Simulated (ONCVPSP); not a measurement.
**Pseudopotential generation for Ge: ONCV, PBEsol**

Aim: build the potential from the settings below, then test how well it stands in for the atom: other configurations, scattering, ghost states and the plane-wave cutoff that it needs.

Method: ONCVPSP 4.0.1.1 (patched build), PBEsol, scalar-relativistic.

## Step 1: The atom and the settings

Typed settings, in words:

| Quantity | Value |
| --- | --- |
| element | germanium (Ge, Z = 32) |
| type | optimised norm-conserving Vanderbilt (ONCV) |
| frozen core | [Ar] |
| valence charge | 14 |
| reference configuration | 3d10 4s2 4p2 |
| partial waves | 4s: rc 1.65 bohr, ncon 4, nbas 8, qcut 4.4 1/bohr, 2 projectors, debl 3.7 Ha; 4p: rc 2.10 bohr, ncon 3, nbas 7, qcut 3.5 1/bohr, 2 projectors, debl 0.4 Ha; 3d: rc 1.15 bohr, ncon 3, nbas 7, qcut 11.2 1/bohr, 2 projectors, debl 1.1 Ha |
| local potential | polynomial inside 1.10 bohr (lpopt 5, dvloc0 3 Ha) |
| core correction | Teter function, fcfact 5.75, rcfact 1.8 |

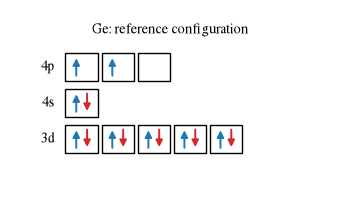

The outer shells as boxes. The arrows follow Hund's rule for the drawing; the calculation itself is spin-unpolarised.

An earlier all-electron run gives the scale for the radii.

All-electron outer shells of the reference configuration (PBEsol, scalar-relativistic, ld1.x):

```tsv
shell	level (eV)	outermost node (bohr)	outermost maximum (bohr)
3s	-168.12	0.26	0.54
3p	-115.43	0.23	0.54
3d	-29.31	–	0.50
4s	-11.74	0.77	1.75
4p	-3.90	0.82	2.22
```

## Step 2: Generating the potential

File Ge.dat:

```
# ATOM AND REFERENCE CONFIGURATION
# atsym  z   nc   nv     iexc    psfile
  Ge 32.00    5    3  -116133      upf
#
#   n    l    f
    1    0    2.00
    2    0    2.00
    2    1    6.00
    3    0    2.00
    3    1    6.00
    3    2   10.00
    4    0    2.00
    4    1    2.00
#
# PSEUDOPOTENTIAL AND OPTIMIZATION
# lmax
    2
#
#   l,   rc,      ep,       ncon, nbas, qcut
    0    1.65    0.00    4    8    4.40
    1    2.10    0.00    3    7    3.50
    2    1.15    0.00    3    7   11.20
#
# LOCAL POTENTIAL
# lloc, lpopt,  rc(5),   dvloc0
    4    5    1.10    3.00
#
# VANDERBILT-KLEINMAN-BYLANDER PROJECTORs
# l, nproj, debl
    0    2    3.70
    1    2    0.40
    2    2    1.10
#
# MODEL CORE CHARGE
# icmod, fcfact, rcfact
    3    5.75    1.80
#
# LOG DERIVATIVE ANALYSIS
# epsh1, epsh2, depsh
   -3.00    5.00    0.02
#
# OUTPUT GRID
# rlmax, drl
    6.00    0.01
#
# TEST CONFIGURATIONS
# ncnf
    4
# nvcnf
#   n    l    f
    3
    3    2   10.00
    4    0    2.00
    4    1    1.00
#
    3
    3    2   10.00
    4    0    2.00
    4    1    0.00
#
    3
    3    2   10.00
    4    0    1.00
    4    1    0.00
#
    3
    3    2   10.00
    4    0    1.00
    4    1    3.00
#
```

Launch:

```
oncvpsp.x < Ge.dat > Ge.out
```

Output in Ge.out (without the consistency checks and plot data):

```text
ONCVPSP  (Optimized Norm-Conservinng Vanderbilt PSeudopotential)
scalar-relativistic version 4.0.1.1, modified

#   n    l    f        energy (Ha)
    1    0    2.00    -4.0247926E+02
    2    0    2.00    -5.0369946E+01
    2    1    6.00    -4.4028549E+01
    3    0    2.00    -6.1781554E+00
    3    1    6.00    -4.2418163E+00
    3    2   10.00    -1.0772108E+00
    4    0    2.00    -4.3157489E-01
    4    1    2.00    -1.4321623E-01

Reference configufation results
  iterations    26
  all-electron total energy (Ha)   -2.09729404D+03

Begin loop to  construct optimized pseudo wave functions
and semi-local pseudopoentials for all angular momenta

   Wellstate for l =  0  n =  6
     eigenvalue =   3.2684
     asymptotic potential =   3.7684
     half-point radius =  3.0849

Calculating optimized projector #   1

 for l=   0

    Fraction of norm inside rc  0.305180
    Optimizing pswf for qcut=   4.41 a_B^-1,  ecut=   9.72 Ha
    Residual kinetic energy error=  3.78D-04 Ha

    Energy error per electron        Cutoff
         Ha          eV             Ha
         0.01000     0.27211        6.05
         0.00100     0.02721        8.70
         0.00010     0.00272       16.92
         0.00001     0.00027       52.45

Calculating optimized projector #   2

 for l=   0

    Fraction of norm inside rc  0.102903
    Optimizing pswf for qcut=   4.41 a_B^-1,  ecut=   9.72 Ha
    Residual kinetic energy error=  5.72D-03 Ha

    Energy error per electron        Cutoff
         Ha          eV             Ha
         0.01000     0.27211        9.21
         0.00100     0.02721       15.90
         0.00010     0.00272       72.37
         0.00001     0.00027       90.02

   Wellstate for l =  1  n =  5
     eigenvalue =   0.2568
     asymptotic potential =   0.7568
     half-point radius =  7.5000

Calculating optimized projector #   1

 for l=   1

    Fraction of norm inside rc  0.289070
    Optimizing pswf for qcut=   3.49 a_B^-1,  ecut=   6.09 Ha
    Residual kinetic energy error=  2.50D-04 Ha

    Energy error per electron        Cutoff
         Ha          eV             Ha
         0.01000     0.27211        1.79
         0.00100     0.02721        2.87
         0.00010     0.00272       12.61
         0.00001     0.00027       38.92

Calculating optimized projector #   2

 for l=   1

    Fraction of norm inside rc  0.139362
    Optimizing pswf for qcut=   3.49 a_B^-1,  ecut=   6.09 Ha
    Residual kinetic energy error=  2.17D-04 Ha

    Energy error per electron        Cutoff
         Ha          eV             Ha
         0.01000     0.27211        1.87
         0.00100     0.02721        2.88
         0.00010     0.00272        7.55
         0.00001     0.00027       36.08

   Wellstate for l =  2  n =  4
     eigenvalue =   0.0228
     asymptotic potential =   0.5228
     half-point radius = 69.1112

Calculating optimized projector #   1

 for l=   2

    Fraction of norm inside rc  0.868337
    Optimizing pswf for qcut=  11.21 a_B^-1,  ecut=  62.83 Ha
    Residual kinetic energy error=  4.42D-04 Ha

    Energy error per electron        Cutoff
         Ha          eV             Ha
         0.01000     0.27211       51.81
         0.00100     0.02721       59.61
         0.00010     0.00272      147.57

Calculating optimized projector #   2

 for l=   2

    Fraction of norm inside rc  0.000117
    Optimizing pswf for qcut=  11.21 a_B^-1,  ecut=  62.83 Ha
    Residual kinetic energy error=  2.01D-06 Ha

    Energy error per electron        Cutoff
         Ha          eV             Ha
         0.01000     0.27211        0.05
         0.00100     0.02721       16.36
         0.00010     0.00272       36.35
         0.00001     0.00027       49.72

Construct Vanderbilt / Kleinmman-Bylander projectors

B matrix Hermiticity error, ll=   0
   1   2   -2.4814E-04

  Orthonormal projector coefficients  8.3389E+00  9.3657E-01

B matrix Hermiticity error, ll=   1
   1   2    1.1580E-05

  Orthonormal projector coefficients  3.8565E+00  6.8511E-01

B matrix Hermiticity error, ll=   2
   1   2    6.5941E-06

  Orthonormal projector coefficients -1.5725E+01 -5.4892E+00

Model core correction analysis
  based on d2Exc/dn_idn_j

d2excae - all-electron derivatives

   -3.319715D-02   -6.060385D-03   -2.761539D-03
   -6.059872D-03   -3.190151D-02   -2.442853D-02
   -2.761451D-03   -2.442777D-02   -2.641471D-02

d2excps - pseudofunction derivatives with no core correction

   -5.084323D-02   -6.598447D-03   -3.022835D-03
   -6.597886D-03   -3.273037D-02   -2.454990D-02
   -3.022795D-03   -2.454938D-02   -2.630780D-02

rms 2nd derivative error    5.895645E-03

rmatch, rhocmatch    0.5466   50.5922

Teter function model core charge with specified parameters

d2excps - pseudofunction derivatives with core correction

   -2.600832D-02   -5.726018D-03   -2.611776D-03
   -5.725632D-03   -3.218348D-02   -2.433360D-02
   -2.611717D-03   -2.433279D-02   -2.622352D-02

rms 2nd derivative error    2.405591E-03

Pseudoatom total energy  -89.726463

Diagnostic tests using Vanderbilt-Kleinman-Bylander pseudopotentials
  1 or more projectors used as specified by nproj input data

   l    rcore       rmatch      e in        delta e   norm test  slope test

   0   1.6531594   1.7033529  -0.4315749  -0.0000021   1.0000278   0.9999576
   0   1.6531594   1.7033529   3.2684251   0.0000030   1.0008135   1.0008135

   1   2.1000709   2.1638337  -0.1432162   0.0000234   1.0000629   0.9970877
   1   2.1000709   2.1638337   0.2567838   0.0000794   1.0000809   1.0000809

   2   1.1546115   1.1896681  -1.0772108  -0.0001571   1.0001331   1.0000817
   2   1.1546115   1.1896681   0.0227892   0.0000290   1.0002904   1.0002904

 Testing for bound ghosts
   n   l    E NL Schr. Eq   E Basis Diag.   E Cutoff

   1   0       -0.431577       -0.423094     95.27

   2   1       -0.143193       -0.133281     50.03

   3   2       -1.077368       -1.076469    194.15

 Testing for highly-localized positive-energy ghosts
       l    <radius>/rc     E Basis Diag.   E Cutoff

       0        0.275307        3.703011     95.27  WARNING - GHOST(+)

Test configuration 0

   n   l     f        eae           eps        diff
   1   0  2.0000 -402.47925915
   2   0  2.0000  -50.36994596
   2   1  6.0000  -44.02854919
   3   0  2.0000   -6.17815540
   3   1  6.0000   -4.24181632
   3   2 10.0000   -1.07721084   -1.07736796   -1.57D-04
   4   0  2.0000   -0.43157489   -0.43157695   -2.07D-06
   4   1  2.0000   -0.14321623   -0.14319286    2.34D-05

    Total energies and differences
      AE_ref= -2.09729404D+03  AE_tst= -2.09729404D+03  dif=  0.00D+00
      PS_ref= -8.97264631D+01  PS_tst= -8.97264631D+01  dif= -6.25D-13
      PSP excitation error=  6.25D-13

Test configuration 1

   n   l     f        eae           eps        diff
   1   0  2.0000 -402.81481964
   2   0  2.0000  -50.70273372
   2   1  6.0000  -44.36169648
   3   0  2.0000   -6.51055147
   3   1  6.0000   -4.57423367
   3   2 10.0000   -1.40889149   -1.40833550    5.56D-04
   4   0  2.0000   -0.73106627   -0.73124887   -1.83D-04
   4   1  1.0000   -0.41368296   -0.41379631   -1.13D-04

    Total energies and differences
      AE_ref= -2.09729404D+03  AE_tst= -2.09702014D+03  dif=  2.74D-01
      PS_ref= -8.97264631D+01  PS_tst= -8.94525044D+01  dif=  2.74D-01
      PSP excitation error= -5.76D-05

Test configuration 2

   n   l     f        eae           eps        diff
   1   0  2.0000 -403.22436181
   2   0  2.0000  -51.10592045
   2   1  6.0000  -44.76566347
   3   0  2.0000   -6.91266269
   3   1  6.0000   -4.97630339
   3   2 10.0000   -1.80910453   -1.80753462    1.57D-03
   4   0  2.0000   -1.07613442   -1.07691683   -7.82D-04

    Total energies and differences
      AE_ref= -2.09729404D+03  AE_tst= -2.09645239D+03  dif=  8.42D-01
      PS_ref= -8.97264631D+01  PS_tst= -8.88843373D+01  dif=  8.42D-01
      PSP excitation error= -4.80D-04

Test configuration 3

   n   l     f        eae           eps        diff
   1   0  2.0000 -403.75293915
   2   0  2.0000  -51.62171909
   2   1  6.0000  -45.28256486
   3   0  2.0000   -7.42891696
   3   1  6.0000   -5.49206982
   3   2 10.0000   -2.31953567   -2.31480440    4.73D-03
   4   0  1.0000   -1.48424128   -1.48540260   -1.16D-03

    Total energies and differences
      AE_ref= -2.09729404D+03  AE_tst= -2.09517392D+03  dif=  2.12D+00
      PS_ref= -8.97264631D+01  PS_tst= -8.76047169D+01  dif=  2.12D+00
      PSP excitation error= -1.63D-03

Test configuration 4

   n   l     f        eae           eps        diff
   1   0  2.0000 -402.54582572
   2   0  2.0000  -50.43387774
   2   1  6.0000  -44.09247736
   3   0  2.0000   -6.24414314
   3   1  6.0000   -4.30760385
   3   2 10.0000   -1.14115870   -1.13975059    1.41D-03
   4   0  1.0000   -0.46671607   -0.46643590    2.80D-04
   4   1  3.0000   -0.16862105   -0.16860410    1.69D-05

    Total energies and differences
      AE_ref= -2.09729404D+03  AE_tst= -2.09700073D+03  dif=  2.93D-01
      PS_ref= -8.97264631D+01  PS_tst= -8.94332488D+01  dif=  2.93D-01
      PSP excitation error=  8.87D-05
```

Wall time 3.2 s (1 thread of Intel Xeon 6975P-C, shared host).

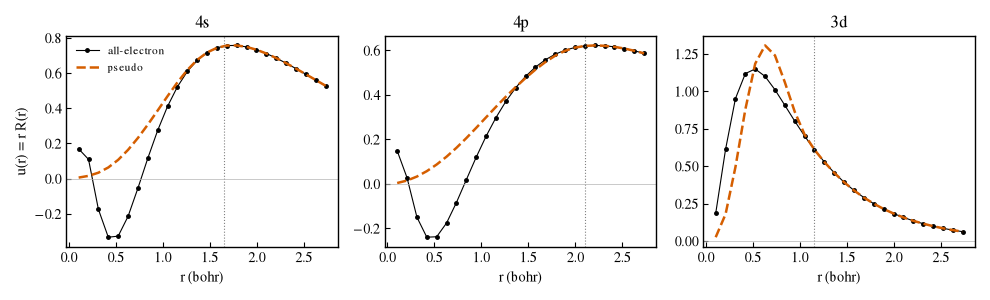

Bound waves of the atom and their pseudo partners (4s, 4p, 3d), with the matching radii dotted. The curves join 26 sampled radii, too few to resolve the innermost nodes.

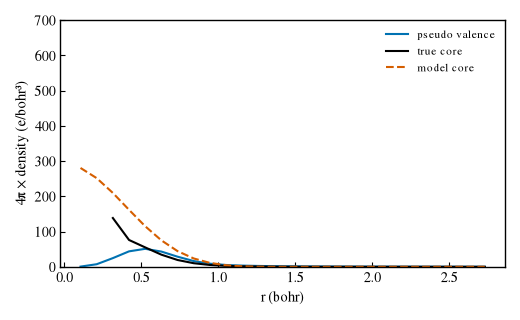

Valence density, true core and model core. The true core is left out near the nucleus, where the program caps it.

## Step 3: The configuration tests of the same run

The tests as a table, with energies relative to 3d10 4s2 4p2.

| valence configuration | charge | ΔE all-electron (eV) | error AE − PS (meV) |
| --- | --- | --- | --- |
| 3d10 4s2 4p1 | +1 | 7.453 | -1.6 |
| 3d10 4s2 4p0 | +2 | 22.902 | -13 |
| 3d10 4s1 4p0 | +3 | 57.691 | -44 |
| 3d10 4s1 4p3 | 0 | 7.981 | +2.4 |

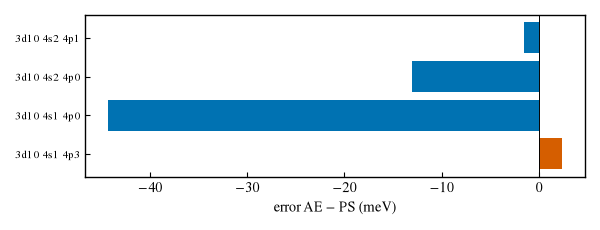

Error of the potential in each test configuration.

## Step 4: Scattering by logarithmic derivatives

Taken from the files of the generation run. The phase is arctan(r·R′/R) of the radial function R, unwrapped, with energies in Ha. A pole is an energy at which the radial function vanishes at the test radius. The pseudo phase is shifted by a multiple of π to meet the all-electron one at the reference energy. Levels narrower than the energy grid can be missing from the poles. The last column is the largest difference on the grid between −0.5 and +0.5 Ha.

| channel | radius (bohr) | reference (Ha) | poles AE | poles PS | window around the reference with phases within 0.05 rad (Ha) | largest difference near zero (rad) |
| --- | --- | --- | --- | --- | --- | --- |
| s | 1.67 | -0.43 | 2.54 | 2.54, 3.71 | below 3.7 | 0.001 |
| p | 2.13 | -0.14 | 1.40 | 1.39, 4.69 | below 2.7 | 0.000 |
| d | 1.17 | -1.08 | -0.26 | -0.26 | the whole range | 0.000 |

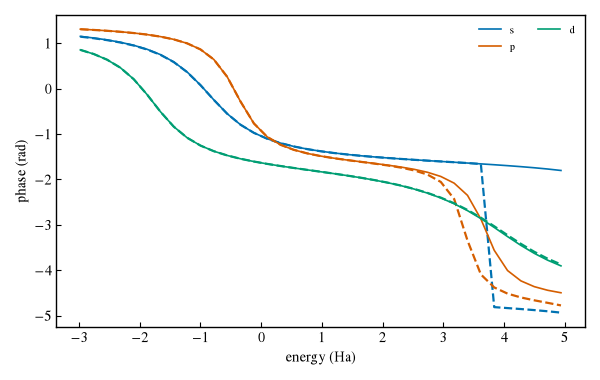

Phases by channel: all-electron solid, pseudo dashed.

## Step 5: Convergence and ghost test

From the same output: the cutoffs (Ha) at which the residual kinetic energy of the hardest occupied pseudo-wave falls to 1 and 0.1 mHa per electron are 60 Ha and 148 Ha.

The program's own ghost test: no bound ghost flagged; GHOST(+) flagged for s at 100.8 eV.

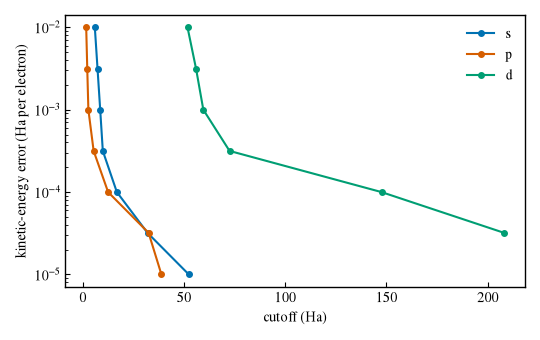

Convergence profile of the first projector's wave in each channel.

## Step 6: What came out

| quantity | value |
| --- | --- |
| cutoffs for 1 and 0.1 mHa per electron, occupied waves | 60 Ha and 148 Ha |
| bound ghosts | none found |
| GHOST(+) flags | s at 101 eV |
| largest test error (AE − PS) | -44 meV, for 3d10 4s1 4p0 |
| largest phase difference near zero energy, channels read | 0.001 rad |
| rms error of d²Exc/dn², without and with the model core | 5.90 and 2.41 mHa |

What this shows: The worst unpolarised test, 3d10 4s1 4p0, is off by 44 meV on 57.7 eV; by total energies transferability rates as fair. That test lies far up in energy; among those under 40 eV, nearer to bonding, the largest error is 13 meV. The potential is hard: the looser tolerance needs 60 Ha. At the looser tolerance the 3d wave is the slowest; 4s needs 9 Ha. The program's ghost test flags no bound state. Near zero energy the phases of the channels with partial waves agree within 0.001 rad. The program also flags highly localised states, GHOST(+) (s).
